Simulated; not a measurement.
# PtSe2 monolayer (1T): phonons and vibrational spectra

Wanted: vibrations and spectra of PtSe2 monolayer (1T); the cell is already relaxed. After the zone centre comes a 3×3×1 q mesh on a 9×9×1 k mesh.

Calculated with an electronic-structure code; DFT PBE, scalar-relativistic, plane waves, PAW.

### 1. Set-up

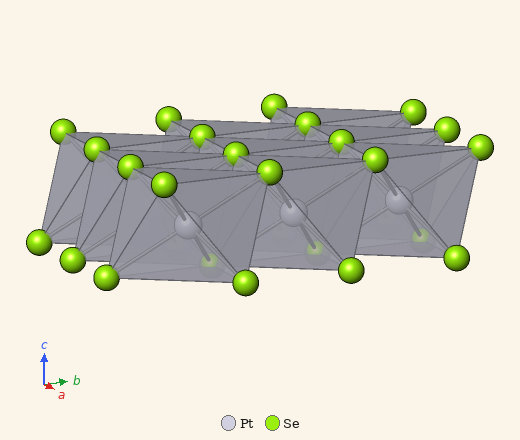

The starting structure, seen slightly off an axis (platinum light grey, selenium green). 2×2×1 cells are drawn. Some periodic images of atoms are drawn too.

The cell holds 3 atoms: 1 Pt and 2 Se. Cell: a = 3.748 Å, b = 3.748 Å, c = 29.927 Å, α = 90.0°, β = 90.0°, γ = 120.0°. Vacuum lies along c.

### 2. Zone-centre response

The cell comes from relaxations at this level that are not shown. The zone centre comes first: it holds the modes that light can see, as far as symmetry allows. The response to a homogeneous field gives the Born charges and the dielectric tensor, and its change with displacement the Raman tensors.

Contents of input.yaml:

```yaml
crystal:
  lattice:
    - [3.7480536492, 0.0, 0.0]
    - [-1.8740268246, 3.245909675, 0.0]
    - [0.0, 0.0, 29.9272]
  atoms:
    - { symbol: Pt, position: [0.0, 0.0, 0.3341441899] }
    - { symbol: Se, position: [0.3333333333, 0.6666666667, 0.3778557833] }
    - { symbol: Se, position: [0.6666666667, 0.3333333333, 0.2904325965] }
  periodic: [true, true, false]
kpoints:
  mp_grid: { grid: [9, 9, 1] }
hamiltonian:
  xc: pbe
scf:
  occupations: { method: fixed }
output:
  eigenvalues: true
phonons:
  method: dfpt
  dielectric: true
  raman: true
```

The run is started by

```sh
dft run input.yaml --threads 8 --pin off --max-ram 14336MiB --backend cpu --events-out ev --progress --plain --runs-dir out
```

Numbers of over 12 decimals in the logs are rounded to 6 here.

The log of the run:

```text
Warning: phonons.dielectric: true without phonons.rigid_motions: the static dielectric tensor ε⁰ will be withheld (ε∞, Z* and the rows of modes are given); for a crystal or a slab, whose only rigid motions are the translations, set phonons.rigid_motions: translations
Warning: crystal.symmetry: narrowed to the stabiliser of the run's FFT grids — unitary ops 12 → 6. A phonons.method: dfpt run fills in the rows of the dynamical matrix that it does not solve by its symmetry operations, which is exact only for operations that map its FFT grids onto themselves: filled in by any other, the frequencies could depend on the order in which like atoms are typed, or, by more than the grids' own error, on where the crystal sits among the grids' points. Excluded: 6 operations. The run can therefore solve more perturbations, solve them on more k-points, or both, and cost more. [rest of the remark cut]
Engine: dft, aarch64-unknown-linux-gnu
Pseudopotentials: kind: paw
Pseudopotential: Pt, paw, valence charge 18, recommended cutoff 420 eV (normal), Pt.paw
Pseudopotential: Se, paw, valence charge 16, recommended cutoff 420 eV (normal), Se.paw
Functional definition: PBE
  parameter kappa = 0.804
  parameter beta = 0.066725
  exchange = pbe_x(kappa = kappa, mu = beta*pi^2/3)
  correlation = pbe_c(beta = beta)
Crystal: 3 atoms, lattice volume = 364.090 Å³
Basis set: ecut = 420 eV, 7133 PW (Γ), exchange–correlation on 54×54×432 points (8 copies of the dense FFT grid, shifted against one another)
Bands: 30, of which v1, the nominal top of the filled ones, is band 25 counted from 1 (24 counted from 0)
Symmetry: 12 space group operations
k-points: 25 of 81 (irreducible under 2 space group operations, time reversal used)
Non-local potential: Pt, projectors of the file, l = 0: 3, l = 1: 2, l = 2: 2, l = 3: 1
Non-local potential: Se, projectors of the file, l = 0: 2, l = 1: 2, l = 2: 3, l = 3: 1
PAW form: soft (Blöchl's): semilocal exchange-correlation on the pseudo side does not see the compensation charge
PAW one-centre angular grid: Pt, 590 points (default); XC on 64 Gauss nodes
PAW one-centre angular grid: Se, 590 points (default); XC on 64 Gauss nodes
Initial density: superposition of atomic densities (neutral atoms: chi_scale 0, normalization atom), corrected by the library's trained network
Initial wavefunctions: pseudopotential atomic-orbital guess
Functional: x = pbe(κ = 0.804, μ = 0.219515), c = pbe(β = 0.066725)
SCF iter   1: F=—  HF=-23462.365474 eV  |F-HF|=—  |Δ(HF+E_count)|=         —  Δρ=1.30e-3  dr2=6.32e-3  ethr=1.77e-3  ⟨swp⟩=6.4  Hψ=3185  notcnv=0  defer=75
preconditioner: auto → Resta (q_TF=auto, 1.960 Å⁻¹)  ε∞=2.0  [insulator: Δε(μ)=1.399 eV  Ē_g=9.304 eV  n_scr=36 (ndim 8)  ℏωp=9.1 eV  f_vac=0.792  ε∞_Penn≈2.0  vacuum switching on, ρ_ref=6.3e-3 e/Å³]
SCF iter   2: F=—  HF=-23462.359740 eV  |F-HF|=—  |Δ(HF+E_count)|=   5.73e-3  Δρ=8.54e-4  dr2=4.59e-3  ethr=1.26e-5  ⟨swp⟩=4.2  Hψ=2175  notcnv=0  defer=75
SCF iter   3: F=—  HF=-23462.359137 eV  |F-HF|=—  |Δ(HF+E_count)|=   6.03e-4  Δρ=3.95e-4  dr2=3.74e-4  ethr=9.17e-6  ⟨swp⟩=2.7  Hψ=1046  notcnv=0  defer=75
SCF iter   4: F=—  HF=-23462.359332 eV  |F-HF|=—  |Δ(HF+E_count)|=   1.95e-4  Δρ=7.61e-5  dr2=1.02e-5  ethr=7.49e-7  ⟨swp⟩=3.0  Hψ=1284  notcnv=0  defer=75
SCF iter   5: F=—  HF=-23462.359351 eV  |F-HF|=—  |Δ(HF+E_count)|=   1.89e-5  Δρ=2.26e-5  dr2=1.07e-6  ethr=2.05e-8  ⟨swp⟩=3.8  Hψ=1669  notcnv=0  defer=75
SCF iter   6: F=—  HF=-23462.359460 eV  |F-HF|=—  |Δ(HF+E_count)|=   1.09e-4  Δρ=3.46e-6  dr2=1.09e-7  ethr=2.14e-9  ⟨swp⟩=3.5  Hψ=1566  notcnv=0  defer=75
SCF iter   7: F=—  HF=-23462.359460 eV  |F-HF|=—  |Δ(HF+E_count)|=   1.06e-7  Δρ=1.03e-6  dr2=4.08e-9  ethr=2.17e-10  ⟨swp⟩=3.8  Hψ=1631  notcnv=0  defer=75
SCF iter   8: F=—  HF=-23462.359460 eV  |F-HF|=—  |Δ(HF+E_count)|=   3.47e-8  Δρ=2.27e-7  dr2=2.44e-10  ethr=8.16e-12  ⟨swp⟩=3.0  Hψ=1406  notcnv=0  defer=75
SCF iter   9: F=-23462.359460 eV  HF=-23462.359460 eV  |F-HF|=2.91e-10  |Δ(HF+E_count)|=  9.24e-10  Δρ=3.69e-8  dr2=4.48e-12  ethr=1.00e-12  ⟨swp⟩=27.2  Hψ=7090  notcnv=0
SCF 1 converged in 9 iterations: F = -23462.359460 eV  dr2 = 4.48e-12
  greatest PAW one-centre occupation: 1.000 electrons in one spin orbital (limit 2), on the Pt atom at site 0 (counted from 0), in its partial waves of l = 0
NSCF: frozen V_eff on 2 k-points
DFPT response loops at Γ: preconditioner auto → none (the input reference at scf.mixing.eps_inf says where Resta's filter doesn't serve); β = 0.50; Broyden in place of MSR1
── the response to a field inside a basis, on 16×16×2 k-points: an SCF that follows is theirs, and a resumed run solves both again ──
Bands: 26, of which v1, the nominal top of the filled ones, is band 25 counted from 1 (24 counted from 0)
k-points: 136 of 512 (irreducible under 2 space group operations, time reversal used)
Initial density: handed on by an earlier stage of this run
Initial wavefunctions: pseudopotential atomic-orbital guess (no wavefunctions were taken with the density)
Eigensolver: Dense (136 Hₖ)
SCF iter   1: F=—  HF=-23462.342222 eV  |F-HF|=—  |Δ(HF+E_count)|=         —  Δρ=1.16e-4  dr2=1.03e-5  ethr=1.00e-1
preconditioner: auto → Resta (q_TF=auto, 1.960 Å⁻¹)  ε∞=3.0  [insulator: Δε(μ)=1.393 eV  Ē_g=6.482 eV  n_scr=36 (ndim 8)  ℏωp=9.1 eV  f_vac=0.792  ε∞_Penn≈3.0  vacuum switching on, ρ_ref=3.0e-3 e/Å³]
SCF iter   2: F=—  HF=-23462.342226 eV  |F-HF|=—  |Δ(HF+E_count)|=   4.11e-6  Δρ=5.71e-5  dr2=2.73e-6  ethr=2.07e-8
SCF iter   3: F=—  HF=-23462.342228 eV  |F-HF|=—  |Δ(HF+E_count)|=   2.20e-6  Δρ=1.38e-5  dr2=9.33e-7  ethr=5.46e-9
SCF iter   4: F=—  HF=-23462.342228 eV  |F-HF|=—  |Δ(HF+E_count)|=   9.48e-8  Δρ=3.46e-6  dr2=7.48e-8  ethr=1.87e-9
SCF iter   5: F=—  HF=-23462.342228 eV  |F-HF|=—  |Δ(HF+E_count)|=   5.22e-8  Δρ=1.13e-6  dr2=4.74e-9  ethr=1.50e-10
SCF iter   6: F=—  HF=-23462.342228 eV  |F-HF|=—  |Δ(HF+E_count)|=   3.50e-8  Δρ=2.37e-7  dr2=2.82e-10  ethr=9.48e-12
SCF iter   7: F=-23462.342228 eV  HF=-23462.342228 eV  |F-HF|=2.47e-10  |Δ(HF+E_count)|=   2.02e-9  Δρ=5.67e-8  dr2=1.21e-11  ethr=1.00e-12
SCF 1 converged in 7 iterations: F = -23462.342228 eV  dr2 = 1.21e-11
DFPT response loops at Γ: mixed as the last ones told, above
DFPT response loops at Γ: mixed as the last ones told, above
SCF converged after 9 iterations
Free energy (F): -23462.359460 eV
Harris-Foulkes:  -23462.359460 eV  (|F-HF|=2.91e-10)
Internal energy: -23462.359460 eV  (E = F + TS)
E sigma→0 (E₀):  -23462.359460 eV
Fermi energy:    -5.731212 eV
--- Per-component energies (eV) ---
  E_band       = -1846.491892
  E_kinetic    = 872.319879
  E_local      = -121266.605494  (includes V_loc(G=0)·N_el)
  E_nonlocal   = -990.871104
  E_hartree    = 59944.896295
  E_xc         = -469.370568
  E_vxc        = -498.061066  (∫ρ·V_xc dr)
  E_paw        = -13277.740522  (= ΣΔE_a)
  E_vpaw       = 146.934035  (= ΣTr[D̂ρ^β])
  E_aug_tail   = -0.001004  (compensation charges beyond the density's cutoff)
  E_ewald      = 51725.013058
  E_smearing   = -0.000000  (= −TS)
  E_closure    = -0.000000  (closes the sum)
  Σ components = -23462.359460   (vs F -23462.359460, Δ=0.00e0)
--- Band table (eV; the first three rows and the last of 25) ---
  k-point 0: bands = [... 21 lower, -6.9136, -6.2772, -5.7312, -5.7312, -2.7746, -2.7746, -1.2053 (-1.2053°), -0.4559, ... 1 higher]
  k-point 1: bands = [... 21 lower, -7.3255, -6.0633, -5.7953, -5.7377, -3.5332, -2.9519, -0.7693 (-0.7695°), -0.2487, ... 1 higher]
  k-point 2: bands = [... 21 lower, -7.8215, -6.1104, -5.9632, -5.8520, -4.3401, -3.1573, -0.0606 (-0.0611°), 0.0847, ... 1 higher]
  k-point 24: bands = [... 21 lower, -7.8720, -7.2808, -6.9784, -5.9590, -4.1521, -3.5489, 0.3558 (0.3559°), 0.9386, ... 1 higher]
  ° read free of the cell's end (the report's vacuum.weakly_bound_levels)
--- Phonons (Γ-DFPT): 6 representative perturbations + reference, on 25 of 81 k-points (Σ response iterations 28) ---
  ASR residual: 5.110e-5 → 0.000e0 eV/Å²; symmetrization residual: 9.372e-5 eV/Å²
  The last average, over the group as it would stand without the narrowing to the FFT grids, took up to 3.228e-6 eV/Å² of the zone centre's force constants
  ASR residual per site (eV/Å²): 5.11e-5 2.02e-5 2.72e-5
  Γ frequencies (cm⁻¹): 0.00 0.00 0.00 170.17 170.17 196.75 214.03 214.03 222.45
  ε∞ (high-frequency dielectric tensor):
        4.293604     0.000000     0.000000
        0.000000     4.293604     0.000000
       -0.000000     0.000000     1.163265
  α∞ (the layer's polarisability for a field applied outside it; Å, Gaussian; ε∞ is over the cell's 29.927 Å):
        7.843819     0.000000     0.000000
        0.000000     7.843819     0.000000
       -0.000000     0.000000     0.388820
  ε⁰ (static dielectric tensor): not given — the deck does not say what the cell's rigid motions are, and on a molecule in a box or a wire the rigid rotations would enter the sum over the modes at Γ. For a crystal or a slab, whose only rigid motions are the translations, set phonons.rigid_motions: translations.
  Born effective charges Z* (e; rows j = field, columns β = displacement):
    site 0:
         2.28684    0.00000    0.00000
        -0.00000    2.28684    0.00000
         0.00000    0.00000   -0.01275
    site 1:
        -1.14342   -0.00000   -0.00000
        -0.00000   -1.14342   -0.00000
        -0.00000   -0.00000    0.00638
    site 2:
        -1.14342   -0.00000   -0.00000
         0.00000   -1.14342   -0.00000
        -0.00000   -0.00000    0.00638
  Z* charge neutrality: 1.920e-3 e pre-enforcement
  solved inside a basis spanned on kpoints, on 16×16×2 k-points: ε∞ is read to err by 2.1e-2, Z* by 2.0e-2 e (field_mesh: kpoints solves on kpoints); Z* is corrected for what the basis lacks
  Raman tensors (in the event stream and the table raman_tensors.tsv): an entry may err by 3.4e0 Å², one of the second-order susceptibility by 1.1e-18 pm/V (basis, points and sum rule); their sum over the sites missed zero by 7.105e-15 Å² ahead of its enforcement
  optical modes at Γ without the LO–TO term, one row a degenerate level:
      ω (cm⁻¹)  modes    IR ((D/Å)²/amu)  static Raman (Å⁴/amu)  depolarisation
        170.17      2             0.0000              1787.6934           0.750
        196.75      1             0.0000                12.5405           0.063
        214.03      2             2.7647                 0.0000               —
        222.45      1             0.0000                 0.0000               —
```

Elapsed: 13 min, on 8 threads of Arm Neoverse V1, shared host; peak memory 3.7 GiB.

In the SCF lines HF is the Harris–Foulkes energy and dr2 the Hartree energy of the density residual, in eV; the loop may stop once dr2 is under the threshold and the program's other checks hold. Hψ counts applications of the Hamiltonian.

Numbers from this step:

```
gap on the k-mesh                                       : 1.391 eV
sum-rule residual before enforcement                    : 5.11e-5 eV/Å²
miss of the charge sum rule                             : 0.001920 e
estimated error of the dielectric tensor                : 0.02074
estimated error of the Born charges                     : 0.02006 e
point group                                             : -3m
area per atom                                           : 4.055 Å²
highest optical mode at the zone centre (no LO-TO term) : 222.4 cm⁻¹
lowest optical zone-centre mode                         : 170.2 cm⁻¹
largest Born charge (third of the trace)                : 1.520 e
```

Without the LO-TO term. Patterns of degenerate modes are one choice out of their space. The modes at Γ (shares of kinetic energy by element, %):

| mode | frequency (cm⁻¹) | symmetry | Pt % | Se % |
| --- | --- | --- | --- | --- |
| 1 | 0.0 | acoustic | 55 | 45 |
| 2 | 0.0 | acoustic | 55 | 45 |
| 3 | 0.0 | acoustic | 55 | 45 |
| 4 | 170.2 | Eg | 0 | 100 |
| 5 | 170.2 | Eg | 0 | 100 |
| 6 | 196.8 | A1g | 0 | 100 |
| 7 | 214.0 | Eu | 45 | 55 |
| 8 | 214.0 | Eu | 45 | 55 |
| 9 | 222.4 | A2u | 45 | 55 |

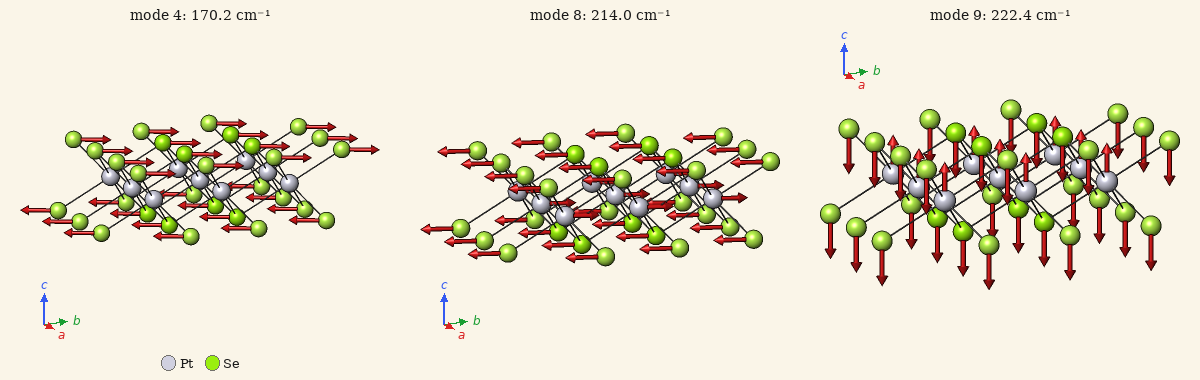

Displacement patterns of modes 4, 8 and 9 at Γ; arrows are exaggerated. 2×2×1 cells are drawn. Some periodic images of atoms are drawn too.

High-frequency dielectric tensor, averaged over the cell of height 29.9 Å or as lengthened by the program, vacuum included. Tensor:

|  | x | y | z |
| --- | --- | --- | --- |
| x | 4.294 | 0 | 0 |
| y | 0 | 4.294 | 0 |
| z | 0 | 0 | 1.163 |

Born charge (rows field, columns displacement) (e), principal values of the symmetric part by kind of site:

| atom | atoms with these values | low | middle | high | mean |
| --- | --- | --- | --- | --- | --- |
| Pt1 | 1 | -0.01 | 2.29 | 2.29 | 1.52 |
| Se2 | 2 | -1.14 | -1.14 | 0.01 | -0.76 |

In full for Pt1:

```
 2.29  0.00  0.00
 0.00  2.29  0.00
 0.00  0.00 -0.01
```

Transverse modes. Infrared lines, with heights relative to the strongest:

| position (cm⁻¹) | label | relative intensity |
| --- | --- | --- |
| 170 | Eg | 0.0 |
| 197 | A1g | 0.0 |
| 214 | Eu | 100 |
| 222 | A2u | 0.0 |

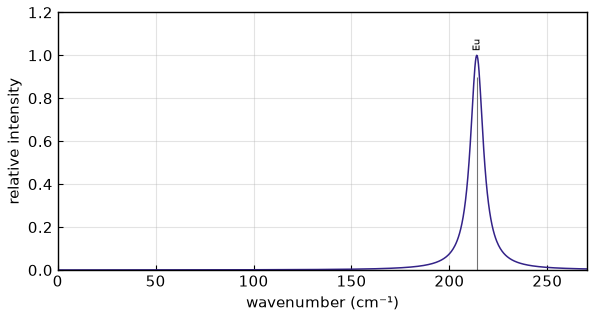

The infrared spectrum, broadened with Lorentzians of width 8 cm⁻¹; bars mark the lines.

Activity x (w_L - w)^4 (n + 1)/w, 532 nm, 300 K; the tensors are static ones, while 532 nm light lies above the computed direct gap, where resonance would change the heights. Lines of the Raman spectrum (strongest = 100):

| position (cm⁻¹) | label | relative intensity |
| --- | --- | --- |
| 170 | Eg | 100 |
| 197 | A1g | 0.6 |
| 214 | Eu | 0.0 |
| 222 | A2u | 0.0 |

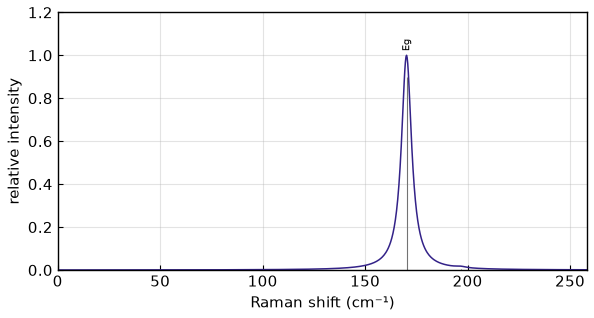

The Raman spectrum, broadened with Lorentzians of width 6 cm⁻¹; bars mark the lines.

Before it was imposed, the acoustic sum rule was missed by 5.1e-5 eV/Å² and the charge sum rule by 0.0019 e. Small misses are needed for a sound result but don't prove that mesh and cutoff are converged. The lowest optical mode is real, 170 cm⁻¹.

(Continued in part 2 of 2.)

[Logs are printed without paths, hosts, clocks, repeated set-up lines and the standing remarks that a program may print on its own settings, such as how far it seeks lower states.]

[Hosts, paths, dates, database ids (printed as entryN), source tags and the programs' standing remarks are cut or masked in the printed files.]
